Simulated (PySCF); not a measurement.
# OsNBr: relaxation and vibrations of the singlet

Where does singlet OsNBr go from a PBE0 minimum start, is the end point a minimum, and what are its modes, charges and moments?

Method: PBE0, basis Os def2-SVP with ECP60, N def2-SVP, Br def2-SVP, scalar-relativistic core potentials, no spin–orbit coupling, density fitting; program: PySCF 2.14.0.

## Step 1: The system as given

3 atoms, charge 0, spin multiplicity 1.

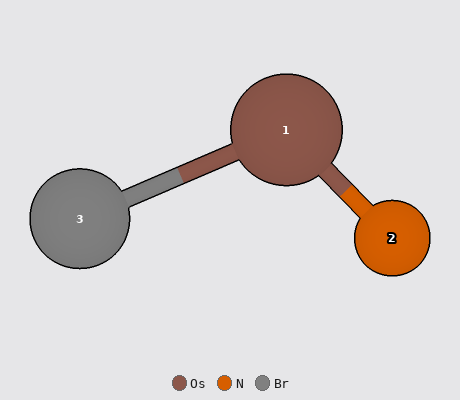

Start geometry, drawn with osmium brown, nitrogen orange, bromine grey; atoms are numbered from 1 in the order of the file.

Z-matrix (Å, degrees; charge 0 multiplicity 1):
```
Os
N  1 1.5955
Br 1 2.3681 2 111.07
```

## Step 2: Finding the electronic state

The steps below are one call of a driver around PySCF. For each, scf.py gives the equivalent set-up of the SCF; relaxations use the driver's own optimiser. After this first run the driver tries any further starts and a stability analysis.

scf.py reads:

```python
from pyscf import gto, scf, dft
mol = gto.M(atom='''
Os    -0.004331     0.302669    -0.555543
N      0.012368    -0.864324    -1.643446
Br     0.008319    -0.581313     1.641363''',
    basis={'Os': 'def2-SVP', 'N': 'def2-SVP', 'Br': 'def2-SVP'},
    ecp={'Os': 'def2-SVP'},
    charge=0, spin=0)
mf = dft.RKS(mol, xc='PBE0')
mf.grids.atom_grid = (50, 194)
aux = {'Os': 'def2-universal-JKFIT', 'N': 'def2-universal-JKFIT', 'Br': 'def2-universal-JKFIT'}
mf = mf.density_fit(auxbasis=aux)
mf.conv_tol = 1e-08
mf.diis_space = 10
mf.max_cycle = 60
mf.init_guess = 'minao'
mf.verbose = 4
mf.kernel()
```

On the command line:

```console
OMP_NUM_THREADS=2 python axn.py task.json out
```

The log of the run (excerpt; [...] marks lines left out):

```text
[... the frontier levels of the middle cycles are left out ...]
init E= -2705.77093201722
  HOMO = -0.533396338995238  LUMO = -0.453239556274413  gap/eV = 2.18118
cycle= 1 E= -2718.55404905192  delta_E= -12.8  |g|= 1.08  |ddm|= 8.13
  HOMO = 0.015467859489819  LUMO = 0.0187886838255522  gap/eV = 0.09036
cycle= 2 E= -2716.5426094615  delta_E= 2.01  |g|= 2.95  |ddm|= 4.05
  HOMO = -0.227463235287305  LUMO = -0.143365116648017  gap/eV = 2.28843
cycle= 3 E= -2718.77561032257  delta_E= -2.23  |g|= 0.489  |ddm|=  3.5
cycle= 4 E= -2718.80310359547  delta_E= -0.0275  |g|= 0.292  |ddm|= 0.56
cycle= 5 E= -2718.82342594224  delta_E= -0.0203  |g|= 0.0738  |ddm|= 0.373
cycle= 6 E= -2718.8249047167  delta_E= -0.00148  |g|= 0.0105  |ddm|= 0.11
cycle= 7 E= -2718.824925577  delta_E= -2.09e-05  |g|= 0.0024  |ddm|= 0.0114
cycle= 8 E= -2718.82492850871  delta_E= -2.93e-06  |g|= 0.000925  |ddm|= 0.00637
cycle= 9 E= -2718.82492920328  delta_E= -6.95e-07  |g|= 0.000377  |ddm|= 0.00354
cycle= 10 E= -2718.8249294387  delta_E= -2.35e-07  |g|= 0.000192  |ddm|= 0.00263
cycle= 11 E= -2718.82492948128  delta_E= -4.26e-08  |g|= 0.000142  |ddm|= 0.00111
cycle= 12 E= -2718.8249295017  delta_E= -2.04e-08  |g|= 6.06e-05  |ddm|= 0.001
cycle= 13 E= -2718.82492950534  delta_E= -3.64e-09  |g|= 1.3e-05  |ddm|= 0.000354
  HOMO = -0.242378419227003  LUMO = -0.146058933866141  gap/eV = 2.62099
Extra cycle  E= -2718.82492950567  delta_E= -3.33e-10  |g|= 1.59e-05  |ddm|= 8.38e-05
converged SCF energy = -2718.82492950567
```

This step, with its further starts and checks, took 3.8 s on 2 threads of Arm Neoverse N1, shared host.

No lower closed-shell solution turned up in the test of internal stability.

## Step 3: Relaxing the singlet from the PBE0 minimum start

The program finds Cs symmetry in the start, which this walk keeps.

Changes to scf.py since step 2:

```diff
@@ -3,3 +3,3 @@
-Os    -0.004331     0.302669    -0.555543
-N      0.012368    -0.864324    -1.643446
-Br     0.008319    -0.581313     1.641363''',
+Os    -0.004325     0.302243    -0.555113
+N      0.012374    -0.864750    -1.643016
+Br     0.008325    -0.581739     1.641793''',
@@ -16 +15,0 @@
-mf.init_guess = 'minao'
```

Energy and gradient, step by step:

```
step   energy (Eh)  change (kJ/mol)  largest symmetric gradient (Eh/bohr)
   0  -2718.824929             0.00                               0.00023
```

The walk took 2.1 s.

Geometry (Å) and forces (eV/Å) at some steps:

```
step 0
Os  -0.004   0.302  -0.555   0.004  -0.011   0.011
N    0.012  -0.865  -1.643  -0.003   0.002  -0.002
Br   0.008  -0.582   1.642  -0.001   0.009  -0.009
```

It settles in Cs symmetry, 0.0 kJ/mol below the start, after 0 steps: Os–Br 2.368 Å, Os–N 1.596 Å; Br–Os–N 111.1°.

## Step 4: Frequencies

On the finer grid the gradient is checked again; gradients at displacements of ±0.02 bohr then give force constants and infrared intensities.

Changes to scf.py since step 3:

```diff
@@ -3,3 +3,3 @@
-Os    -0.004325     0.302243    -0.555113
-N      0.012374    -0.864750    -1.643016
-Br     0.008325    -0.581739     1.641793''',
+Os    -0.004325     0.302237    -0.555112
+N      0.012374    -0.864737    -1.642910
+Br     0.008325    -0.581746     1.641687''',
@@ -10 +10 @@
-mf.grids.atom_grid = (50, 194)
+mf.grids.atom_grid = (75, 302)
@@ -13 +13 @@
-mf.conv_tol = 1e-08
+mf.conv_tol = 1e-10
```

This SCF starts from the last density.

SCF at the final geometry:

```text
init E= -2718.82480941628
  HOMO = -0.242379010774474  LUMO = -0.146037729586168  gap/eV = 2.62158
cycle= 1 E= -2718.82480941625  delta_E= 3.09e-11  |g|= 1.19e-05  |ddm|= 2.39e-05
  HOMO = -0.242381414135532  LUMO = -0.146039760275956  gap/eV = 2.62159
cycle= 2 E= -2718.82480941614  delta_E= 1.03e-10  |g|= 2.36e-05  |ddm|= 4.24e-05
  HOMO = -0.242380425241533  LUMO = -0.146038787060243  gap/eV = 2.62159
cycle= 3 E= -2718.82480941628  delta_E= -1.34e-10  |g|= 9.2e-06  |ddm|= 2.63e-05
  HOMO = -0.242379950032203  LUMO = -0.146038520407732  gap/eV = 2.62158
cycle= 4 E= -2718.82480941628  delta_E= -4.55e-12  |g|= 3.05e-07  |ddm|= 6.43e-06
  HOMO = -0.242380020616494  LUMO = -0.146038580284153  gap/eV = 2.62158
Extra cycle  E= -2718.82480941628  delta_E= -9.09e-13  |g|= 7.01e-07  |ddm|= 2e-06
converged SCF energy = -2718.82480941628
```

The whole step took 45 s.

Geometry: Cs; Os–Br 2.368 Å, Os–N 1.595 Å; Br–Os–N 111.1°.

Modes, for the most abundant isotopes:

```json
{"symmetry": "a'", "ω (cm⁻¹)": "188", "IR (km/mol)": "1.2", "μ (u)": "17.04", "type": "bend"}
{"symmetry": "a'", "ω (cm⁻¹)": "274", "IR (km/mol)": "18.7", "μ (u)": "77.13", "type": "mixed"}
{"symmetry": "a'", "ω (cm⁻¹)": "1272", "IR (km/mol)": "56.9", "μ (u)": "14.93", "type": "stretch"}
```

All wavenumbers are real: a minimum.

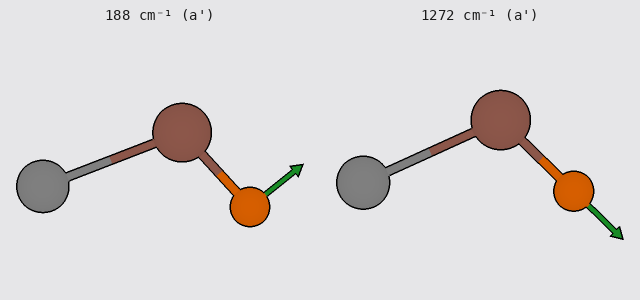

Displacements of 2 of the modes, as arrows (one member where a mode is degenerate).

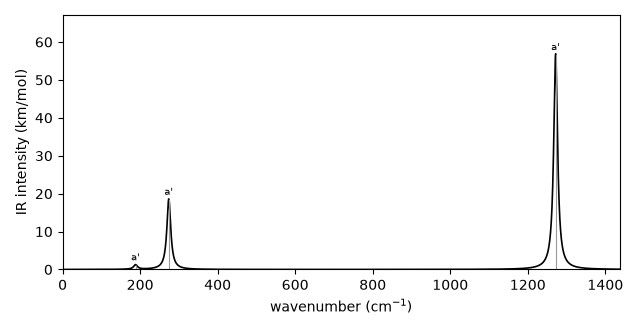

The harmonic infrared spectrum (widths in cm⁻¹). Lines are broadened to a width of 12 cm⁻¹ (Lorentzian).

Constants and moments:

| Item | Value |
| --- | --- |
| Dipole moment | 3.17 D |
| Highest occupied level | -6.60 eV |
| Lowest empty level | -3.97 eV |
| Rotational constants | 0.6136, 0.05004, 0.04627 cm⁻¹ |
| Zero-point energy | 10.4 kJ/mol |
| Principal polarisabilities | 48.1, 50.8, 75.5 bohr³ |
| Atomisation energy without zero-point energy | 799 kJ/mol |
| Principal traceless quadrupole moments about the centre of mass | -3.71, -3.16, 6.86 D Å |
| Entropy at 298.15 K and 1 bar | 306.5 J/(mol K) |
| Heat capacity Cp at 298.15 K | 48.9 J/(mol K) |
| Enthalpy at 298.15 K above 0 K | 12.66 kJ/mol |
| Rotational symmetry number | 1 |

Populations by atom (charges in e):

| atom | Mulliken | Löwdin | polar tensor | Mayer order to Os1 |
| --- | --- | --- | --- | --- |
| Os1 | 0.34 | -0.24 | 0.82 | – |
| N2 | -0.12 | 0.14 | -0.40 | 2.90 |
| Br3 | -0.23 | 0.09 | -0.42 | 1.17 |

Outer orbital energies (eV). occupied: -11.80, -11.33, -11.02, -10.32, -9.13, -8.51, -6.61, -6.60; empty: -3.97, -2.32, -1.53, -0.55.

Mulliken populations on Os1 (outside its core potential): s 2.73, p 6.21, d 6.66, f 0.05.

## Step 5: A spin-polarised start

A stability analysis found the closed shell of the lowest minimum unstable towards spin polarisation, so the unrestricted solution is followed.

The program finds Cs symmetry in the start, which may break. Threshold on the gradient: 0.0003 Eh/bohr, with a further test on the energy change.

Changes to scf.py since step 4:

```diff
@@ -3,3 +3,3 @@
-Os    -0.004325     0.302237    -0.555112
-N      0.012374    -0.864737    -1.642910
-Br     0.008325    -0.581746     1.641687''',
+Os    -0.004325     0.302242    -0.555089
+N      0.012374    -0.864731    -1.642887
+Br     0.008325    -0.581740     1.641711''',
@@ -9,2 +9,2 @@
-mf = dft.RKS(mol, xc='PBE0')
-mf.grids.atom_grid = (75, 302)
+mf = dft.UKS(mol, xc='PBE0')
+mf.grids.atom_grid = (50, 194)
@@ -13 +13 @@
-mf.conv_tol = 1e-10
+mf.conv_tol = 1e-08
```

Energy and gradient, step by step:

```
step   energy (Eh)  change (kJ/mol)  largest gradient (Eh/bohr)
   0  -2718.827922             0.00                     0.00948
   1  -2718.828231            -0.81                     0.00618
   2  -2718.828430            -1.33                     0.00317
   3  -2718.828459            -1.41                     0.00051
   4  -2718.828459            -1.41                     0.00005
```

The walk took 19 s.

Geometry (Å) and forces (eV/Å) at some steps:

```
step 0
Os  -0.004   0.302  -0.555   0.001   0.192   0.355
N    0.012  -0.865  -1.643   0.001  -0.269  -0.487
Br   0.008  -0.582   1.642  -0.002   0.076   0.131
step 1
Os  -0.004   0.291  -0.548   0.008  -0.319  -0.178
N    0.012  -0.861  -1.667  -0.007   0.262   0.092
Br   0.008  -0.574   1.658  -0.002   0.056   0.086
step 2
Os  -0.004   0.270  -0.543   0.006  -0.161  -0.165
N    0.012  -0.851  -1.693  -0.005   0.152   0.110
Br   0.008  -0.563   1.679  -0.001   0.009   0.054
step 3
Os  -0.004   0.262  -0.542   0.004  -0.019  -0.027
N    0.012  -0.846  -1.702  -0.003   0.016   0.013
Br   0.008  -0.560   1.689  -0.001   0.003   0.014
step 4
Os  -0.004   0.260  -0.542   0.004  -0.001  -0.004
N    0.012  -0.845  -1.705  -0.003  -0.002   0.002
Br   0.008  -0.559   1.691  -0.001   0.003   0.002
```

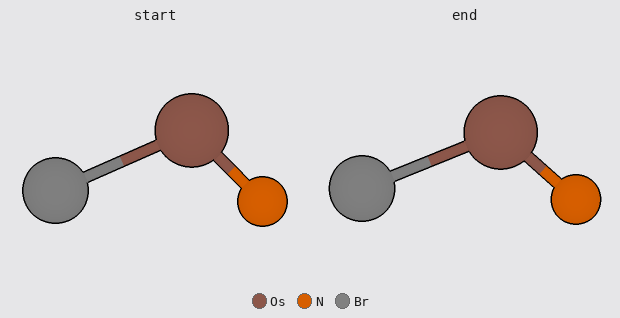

Start and end of the relaxation.

It settles in Cs symmetry, 1.4 kJ/mol below the start, after 4 steps: Os–Br 2.379 Å, Os–N 1.604 Å; Br–Os–N 116.3°.

## Step 6: Frequencies

The same treatment as at the point before.

Changes to scf.py since step 5:

```diff
@@ -3,3 +3,3 @@
-Os    -0.004325     0.302242    -0.555089
-N      0.012374    -0.864731    -1.642887
-Br     0.008325    -0.581740     1.641711''',
+Os    -0.004020     0.280922    -0.561806
+N      0.011789    -0.823848    -1.724080
+Br     0.007693    -0.537554     1.672492''',
@@ -10 +10 @@
-mf.grids.atom_grid = (50, 194)
+mf.grids.atom_grid = (75, 302)
@@ -13 +13 @@
-mf.conv_tol = 1e-08
+mf.conv_tol = 1e-10
```

SCF at the final geometry:

```text
init E= -2718.82832277825
[... the frontier-level lines of each cycle are left out ...]
cycle= 1 E= -2718.82832277825  delta_E= 2.73e-12  |g|= 4.36e-06  |ddm|= 7.46e-06
Extra cycle  E= -2718.82832277819  delta_E= 6.55e-11  |g|= 1.43e-05  |ddm|= 1.54e-05
converged SCF energy = -2718.82832277819  <S^2> = 0.59573293  2S+1 = 1.8392748
```

The whole step took 95 s on 2 threads of Arm Neoverse N1, shared host.

Geometry: Cs; Os–Br 2.380 Å, Os–N 1.604 Å; Br–Os–N 116.3°.

Modes, for the most abundant isotopes:

```tsv
ω (cm⁻¹)	IR (km/mol)	μ (u)
149	2.6	17.03
270	20.9	79.28
1234	76.8	14.94
```

All wavenumbers are real: a minimum.

Here the density breaks the symmetry of the frame, and no labels are given.

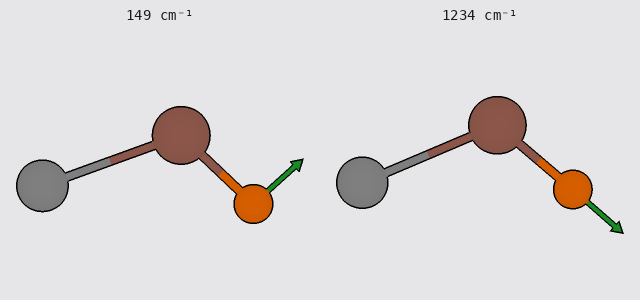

Displacements of 2 of the modes, as arrows (one member where a mode is degenerate).

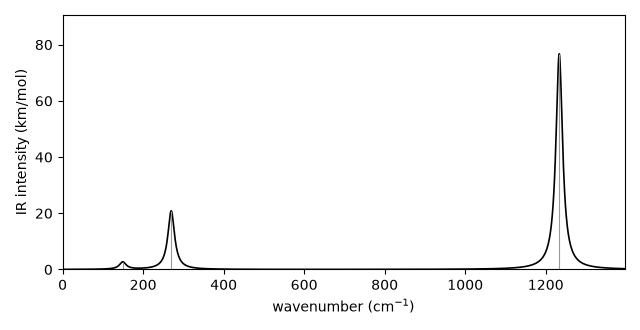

The harmonic infrared spectrum (widths in cm⁻¹). Lines are broadened to a width of 20 cm⁻¹ (Lorentzian).

Constants and moments:

```
Dipole moment                                                   : 2.62 D
Highest occupied level                                          : -7.00 eV
Lowest empty level                                              : -3.88 eV
Rotational constants                                            : 0.6681, 0.04883, 0.04551 cm⁻¹
Zero-point energy                                               : 9.9 kJ/mol
Principal polarisabilities                                      : 48.4, 48.8, 80.1 bohr³
Atomisation energy without zero-point energy                    : 809 kJ/mol
Principal traceless quadrupole moments about the centre of mass : -3.44, -1.79, 5.23 D Å
Entropy at 298.15 K and 1 bar                                   : 308.2 J/(mol K)
Heat capacity Cp at 298.15 K                                    : 49.2 J/(mol K)
Enthalpy at 298.15 K above 0 K                                  : 12.85 kJ/mol
Rotational symmetry number                                      : 1
Spin squared ⟨S²⟩                                               : 0.596
```

Populations by atom (charges in e):

```json
{"atom": "Os1", "Mulliken": "0.37", "Löwdin": "-0.20", "polar tensor": "0.88", "spin (Mulliken)": "0.00", "Mayer order to Os1": "–"}
{"atom": "N2", "Mulliken": "-0.14", "Löwdin": "0.12", "polar tensor": "-0.45", "spin (Mulliken)": "0.00", "Mayer order to Os1": "2.89"}
{"atom": "Br3", "Mulliken": "-0.24", "Löwdin": "0.08", "polar tensor": "-0.42", "spin (Mulliken)": "0.00", "Mayer order to Os1": "1.14"}
```

Outer orbital energies (eV). α occupied: -11.91, -11.37, -11.14, -10.39, -9.21, -8.67, -7.05, -7.00; empty: -3.88, -2.51, -1.73, -0.43. β occupied: -11.91, -11.37, -11.14, -10.39, -9.21, -8.67, -7.05, -7.00; empty: -3.88, -2.51, -1.73, -0.43.

Mulliken populations on Os1 (outside its core potential): s 2.76, p 6.26, d 6.56, f 0.05.

## Step 7: All stationary points

| spin | group | bonds | imaginary modes (cm⁻¹) | ΔE (kJ/mol) | with zero-point energy |
| --- | --- | --- | --- | --- | --- |
| broken-symmetry (Ms = 0) | Cs (density of lower symmetry) | Os–Br 2.380 Å, Os–N 1.604 Å | none | 0.0 | 0.0 |
| singlet | Cs | Os–Br 2.368 Å, Os–N 1.595 Å | none | 9.2 | 9.7 |

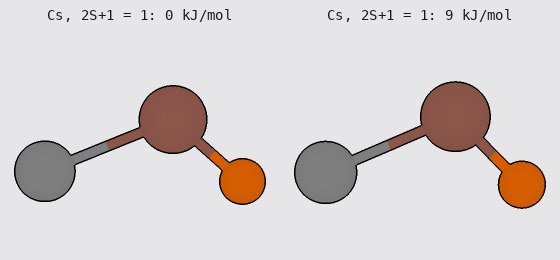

The points, lowest first (osmium brown, nitrogen orange, bromine grey).

## Step 8: Summary of results

| quantity | value |
| --- | --- |
| minimum | broken-symmetry (Ms = 0), Cs |
| geometry | Os–Br 2.380 Å, Os–N 1.604 Å; Br–Os–N 116.3° |
| wavenumbers (cm⁻¹) | 149, 270, 1234 |
| dipole moment | 2.62 D |
| highest occupied, lowest empty level (either spin) | -7.00, -3.88 eV |
| polar-tensor charge of Os1 | +0.88 e |
| zero-point energy | 9.9 kJ/mol |
| entropy at 298.15 K | 308.2 J/(mol K) |
| atomisation energy (no zero-point energy) | 809 kJ/mol |
| ⟨S²⟩ | 0.596 |

**Reading.** The molecule stays Cs, as typed, and the end point is a minimum. The determinant is spin-contaminated (⟨S²⟩ = 0.60 against 0.00), so it is no pure spin state. The strongest infrared band lies at 1234 cm⁻¹ (stretch). Other starts or spin states, not run here, may lie lower. The determinant is spin-contaminated (⟨S²⟩ = 0.60, pure value 0.00). The SCF density has lower symmetry than the nuclear frame. Spin–orbit coupling, left out here, can matter for elements this heavy.

The search up to here took 2.9 min.
